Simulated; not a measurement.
## Run report: CuSn$_{9}$, single-point calculation (part 1 of 2)

The run: single-point calculation of CuSn$_{9}$ (disordered cell, 20 atoms in the cell). Method and program: DFT PBE, scalar-relativistic, plane waves, PAW, no spin polarisation.

It belongs to a series of runs on one base structure; here: last frame at 720 K on a finer mesh. Figures and captions count atoms from 1; the log counts them from 0 in places.

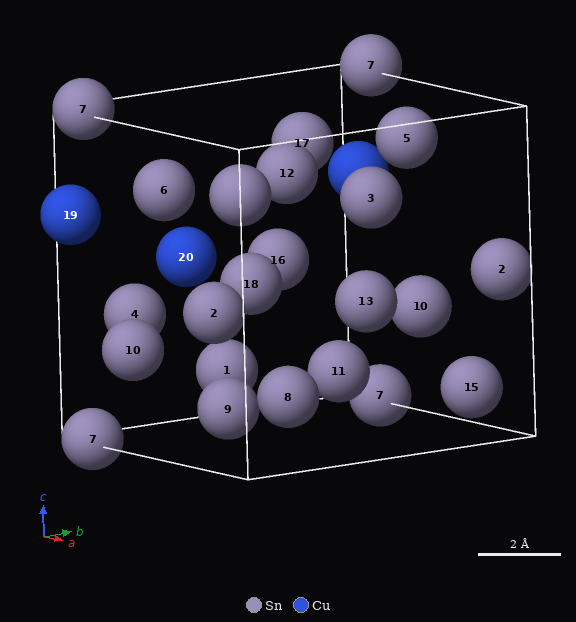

*The structure (spheres-only view of the cell of the calculation, seen at an oblique angle; atoms are numbered from 1 in the order of the input). An atom can appear more than once, as a periodic image.*

### The input
```yaml
crystal:
  lattice:
    - [8.399845, 0.157684, -0.210684]
    - [0.157684, 8.256842, 0.223767]
    - [-0.210684, 0.223767, 8.16788]
  atoms:
    - { symbol: Sn, position: [0.0494705772, 0.5448115218, 0.1397735887] }
    - { symbol: Sn, position: [0.8080724678, 0.0215135829, 0.4787083178] }
    - { symbol: Sn, position: [0.8975832031, 0.518864517, 0.7735618901] }
    - { symbol: Sn, position: [0.1123386634, 0.1912901352, 0.3631356953] }
    - { symbol: Sn, position: [0.4999454653, 0.9014612974, 0.8539587269] }
    - { symbol: Sn, position: [0.163553584, 0.2714311775, 0.7357528066] }
    - { symbol: Sn, position: [0.1347538412, 0.0184466951, 0.0115538242] }
    - { symbol: Sn, position: [0.7638605885, 0.2981540479, 0.181859963] }
    - { symbol: Sn, position: [0.3731948957, 0.3394196239, 0.0915137949] }
    - { symbol: Sn, position: [0.4335277787, 0.9760641432, 0.3246524911] }
    - { symbol: Sn, position: [0.4839452416, 0.6542459371, 0.1769708191] }
    - { symbol: Sn, position: [0.4639594054, 0.5062452482, 0.794512811] }
    - { symbol: Sn, position: [0.7530384982, 0.5839150017, 0.4320399619] }
    - { symbol: Sn, position: [0.7319968969, 0.1718626645, 0.8052661247] }
    - { symbol: Sn, position: [0.8271575069, 0.8937398266, 0.1406779058] }
    - { symbol: Sn, position: [0.1445399042, 0.6716015411, 0.4699634137] }
    - { symbol: Sn, position: [0.1875741863, 0.7396174639, 0.8197898835] }
    - { symbol: Sn, position: [0.4334253704, 0.3915441106, 0.4702867836] }
    - { symbol: Cu, position: [0.0662864558, 0.007732988, 0.6836537806] }
    - { symbol: Cu, position: [0.5110826175, 0.1201871362, 0.5976247247] }
basis:
  ecutwfc: 420
kpoints:
  mp_grid: { grid: [3, 3, 3] }
hamiltonian:
  xc: pbe
scf:
  occupations: { method: fermi_dirac, width: 0.062 }
output:
  forces: true
  stress: true
  eigenvalues: true
  populations: true
  write_density: true
  write_potential: true
  elf: true
  volumetric_format: npy
```

Command:
```bash
dft run input.yaml --threads 2 --pin off --max-ram 5120MiB --backend cpu --events-out ev --progress --plain --runs-dir out
```

### What the program printed
```
Engine: dft, x86_64-unknown-linux-gnu
Pseudopotentials: kind: paw
Pseudopotential: Sn, paw, valence charge 14, recommended cutoff 420 eV (normal), Sn.paw
Pseudopotential: Cu, paw, valence charge 19, recommended cutoff 420 eV (normal), Cu.paw
Functional definition: PBE
  parameter kappa = 0.804
  parameter beta = 0.06672455060314922
  exchange = pbe_x(kappa = kappa, mu = beta*pi^2/3)
  correlation = pbe_c(beta = beta)
Crystal: 20 atoms, lattice volume = 565.488 Å³
Basis set: ecut = 420 eV, 11043 PW (Γ), exchange–correlation on 120×120×120 points (8 copies of the dense FFT grid, shifted against one another)
Bands: 174, of which v1, the nominal top of the filled ones, is band 145 counted from 1 (144 counted from 0)
Symmetry: 1 space group operations
Space group: P1 (ITA 1), of the structure as read, at distance tolerance 8.3e-5 Å
k-points: 14 of 27 (time reversal used)
Non-local potential: Sn, projectors of the file, l = 0: 2, l = 1: 2, l = 2: 2, l = 3: 2
Non-local potential: Cu, projectors of the file, l = 0: 3, l = 1: 2, l = 2: 3, l = 3: 1
PAW form: soft (Blöchl's): semilocal exchange-correlation on the pseudo side does not see the compensation charge
PAW one-centre angular grid: Sn, 590 points (default); XC on 64 Gauss nodes
PAW one-centre angular grid: Cu, 590 points (default); XC on 64 Gauss nodes
Initial density: superposition of atomic densities (neutral atoms: chi_scale 0, normalization atom), corrected by the library's trained network
Initial wavefunctions: pseudopotential atomic-orbital guess
Functional: x = pbe(κ = 0.804, μ = 0.2195149727645171), c = pbe(β = 0.06672455060314922)
SCF iter   1: F=—  HF=-121681.805860 eV  |F-HF|=—  |Δ(HF+E_count)|=         —  Δρ=1.50e-3  dr2=2.29e-2  ethr=1.77e-3  ⟨swp⟩=6.0  Hψ=9219  notcnv=0  defer=116
preconditioner: auto → LDOS  [metal: Δε(μ)=0.034 eV  Ē_g=18.069 eV  σ=0.062 eV  W_gap=0.14  n_scr=140 (ndim 8)  ℏωp=25.8 eV  f_vac=0.011  D(μ)=11.02/eV (n_scr^D=74)  β→1.0]
SCF iter   2: F=—  HF=-121681.807992 eV  |F-HF|=—  |Δ(HF+E_count)|=   2.13e-3  Δρ=8.16e-4  dr2=5.20e-3  ethr=7.88e-6  ⟨swp⟩=2.0  Hψ=4768  notcnv=0  defer=135
SCF iter   3: F=—  HF=-121681.807290 eV  |F-HF|=—  |Δ(HF+E_count)|=   7.02e-4  Δρ=5.41e-4  dr2=1.66e-3  ethr=1.79e-6  ⟨swp⟩=2.0  Hψ=4191  notcnv=0  defer=135
SCF iter   4: F=—  HF=-121681.807011 eV  |F-HF|=—  |Δ(HF+E_count)|=   2.79e-4  Δρ=3.57e-4  dr2=5.42e-4  ethr=5.72e-7  ⟨swp⟩=2.0  Hψ=4278  notcnv=0  defer=135
SCF iter   5: F=—  HF=-121681.806890 eV  |F-HF|=—  |Δ(HF+E_count)|=   1.22e-4  Δρ=5.43e-5  dr2=1.88e-5  ethr=1.87e-7  ⟨swp⟩=2.0  Hψ=4253  notcnv=0  defer=135
SCF iter   6: F=—  HF=-121681.806903 eV  |F-HF|=—  |Δ(HF+E_count)|=   1.34e-5  Δρ=1.87e-5  dr2=2.17e-6  ethr=6.49e-9  ⟨swp⟩=3.0  Hψ=4859  notcnv=0  defer=135
SCF iter   7: F=—  HF=-121681.806904 eV  |F-HF|=—  |Δ(HF+E_count)|=   3.74e-7  Δρ=5.86e-6  dr2=1.85e-7  ethr=7.49e-10  ⟨swp⟩=3.0  Hψ=4685  notcnv=0  defer=135
SCF iter   8: F=-121681.806904 eV  HF=-121681.806904 eV  |F-HF|=7.94e-8  |Δ(HF+E_count)|=   5.25e-8  Δρ=4.49e-6  dr2=6.96e-8  ethr=3.45e-11  ⟨swp⟩=15.9  Hψ=17795  notcnv=0
SCF 1 converged in 8 iterations: F = -121681.806904 eV  dr2 = 6.96e-8
  greatest PAW one-centre occupation: 1.000 electrons in one spin orbital (limit 2), on the Cu atom at site 18 (counted from 0), in its partial waves of l = 0
SCF converged after 8 iterations
Free energy (F): -121681.806904 eV
Harris-Foulkes:  -121681.806904 eV  (|F-HF|=7.94e-8)
Internal energy: -121681.668124 eV  (E = F + TS)
E sigma→0 (E₀):  -121681.737514 eV
Entropy (-TS):   -0.138779 eV (-6.939 meV/atom)
Fermi energy:    9.676871 eV
--- Per-component energies (eV) ---
  E_band       = -2748.803211
  E_kinetic    = 3951.561213
  E_local      = -29933.971210  (includes V_loc(G=0)·N_el)
  E_nonlocal   = 199.045337
  E_hartree    = 16135.985970
  E_xc         = -7065.596264
  E_vxc        = -1958.271711  (∫ρ·V_xc dr)
  E_paw        = -77766.582881  (= ΣΔE_a)
  E_vpaw       = -7279.166256  (= ΣTr[D̂ρ^β])
  E_aug_tail   = 0.000558  (compensation charges beyond the density's cutoff)
  E_ewald      = -27202.110847
  E_smearing   = -0.138779  (= −TS)
  E_closure    = -0.000000  (closes the sum)
  Σ components = -121681.806904   (vs F -121681.806904, Δ=0.00e0)
--- Forces (eV/Å), atoms counted from 1 ---
  atom   1  Sn    -0.20637486    -0.06202743    -0.17798168
  atom   2  Sn    -0.23648456    -0.35395758    -0.08234668
  atom   3  Sn    -0.17429482    -0.04649895     0.19450881
  atom   4  Sn     0.13235864     0.00036478     0.16103932
  atom   5  Sn     0.16327993    -0.06771731     0.26316898
  atom   6  Sn     0.38185774     1.40005616     0.12663107
  atom   7  Sn     0.24274723     0.30767092     0.47198448
  atom   8  Sn     0.01443833     0.00272581     0.03494904
  atom   9  Sn    -0.30123609    -1.16859189     0.23206192
  atom  10  Sn    -0.27975227     0.17445257    -0.09499564
  atom  11  Sn     0.19834146     0.73210050     0.00147779
  atom  12  Sn     0.71521024     0.60833161    -0.03073836
  atom  13  Sn     0.27222326     0.16104744    -0.12340590
  atom  14  Sn     0.91216693     0.47983884     0.80929616
  atom  15  Sn    -0.37897794    -0.33880956    -0.33113134
  atom  16  Sn     0.05982082     0.09476679    -0.20249284
  atom  17  Sn    -0.35275557    -0.68063085     0.14617033
  atom  18  Sn    -0.29171055     0.44653887    -0.61346280
  atom  19  Cu    -0.69367096    -0.81495362    -0.72918302
  atom  20  Cu    -0.17715384    -0.87467577    -0.05555109
  max |Σ_I F_I| component: 3.31e-5 eV/Å
--- Stress (GPa, compression-positive) ---
        0.608468       0.997348       0.548732
        0.997348       2.326412       0.551289
        0.548732       0.551289       2.664061
  P = ⅓ Tr σ = 1.8663 GPa (18.663 kbar)
--- Band table (eV; the first three rows and the last of 14) ---
  k-point 0: bands = ["-103.3339", "-103.2119", "-60.7869", "-60.7277", "-60.6647", "-60.6389", "-60.6249", "-60.4837", "-12.0120", "-11.9973", "-11.9874", "-11.9613", "-11.9481", "-11.9463", "-11.9399", "-11.9266", "-11.9174", "-11.9129", "-11.9085", "-11.8945", "-11.8893", "-11.8840", "-11.8823", "-11.8786", "-11.8745", "-11.8705", "-11.8702", "-11.8641", "-11.8622", "-11.8600", "-11.8542", "-11.8505", "-11.8483", "-11.8447", "-11.8406", "-11.8391", "-11.8309", "-11.8298", "-11.8277", "-11.8184",
      "-11.8168", "-11.8137", "-11.8113", "-11.8084", "-11.8050", "-11.8025", "-11.7974", "-11.7936", "-11.7928", "-11.7890", "-11.7867", "-11.7844", "-11.7815", "-11.7773", "-11.7708", "-11.7663", "-11.7649", "-11.7613", "-11.7549", "-11.7539", "-11.7485", "-11.7470", "-11.7448", "-11.7387", "-11.7357", "-11.7325", "-11.7299", "-11.7268", "-11.7252", "-11.7193", "-11.7137", "-11.7131", "-11.7085", "-11.7042", "-11.7014", "-11.6992", "-11.6958", "-11.6911", "-11.6878", "-11.6841",
      "-11.6810", "-11.6794", "-11.6746", "-11.6714", "-11.6631", "-11.6617", "-11.6531", "-11.6460", "-11.6453", "-11.6412", "-11.6345", "-11.6288", "-11.6231", "-11.6047", "-11.5981", "-11.5934", "-11.5827", "-11.5572", "-1.1166", "0.5979", "0.6181", "1.0925", "1.1309", "1.2506", "1.6801", "2.2454", "2.4854", "2.6173", "2.8605", "2.9995", "3.0975", "3.4714", "3.6165", "3.7266", "3.8986", "4.6811", "5.5844", "5.9974", "6.0571", "6.1267",
      "6.1883", "6.2900", "6.3372", "6.3595", "6.4080", "6.4567", "6.5703", "6.6016", "6.6544", "6.9037", "6.9918", "7.0438", "7.2475", "7.6052", "7.8989", "8.2552", "8.6571", "8.7965", "9.0527", "9.1061", "9.2230", "9.6793", "9.8357", "9.9158", "10.0817", "10.3603", "10.4882", "10.5757", "10.6613", "10.6774", "10.7406", "10.8492", "11.1435", "11.2100", "11.3272", "11.5565", "11.5604", "11.7609", "11.8986", "12.0677",
      "12.2106", "12.2626", "12.4460", "12.5042", "12.6334", "12.7810", "12.9166", "13.0059", "13.2268", "13.3418", "13.6439", "13.7713", "13.8805", "13.9970"]
```

Run time: the PBE single point behind this (20 atoms in its input) took 3.2 min of wall time on 2 threads of Intel Xeon at 2.5 GHz (Skylake/Cascade Lake), with a peak memory of 1.9 GiB. The host was shared, so the time is rough. The program was a development build.
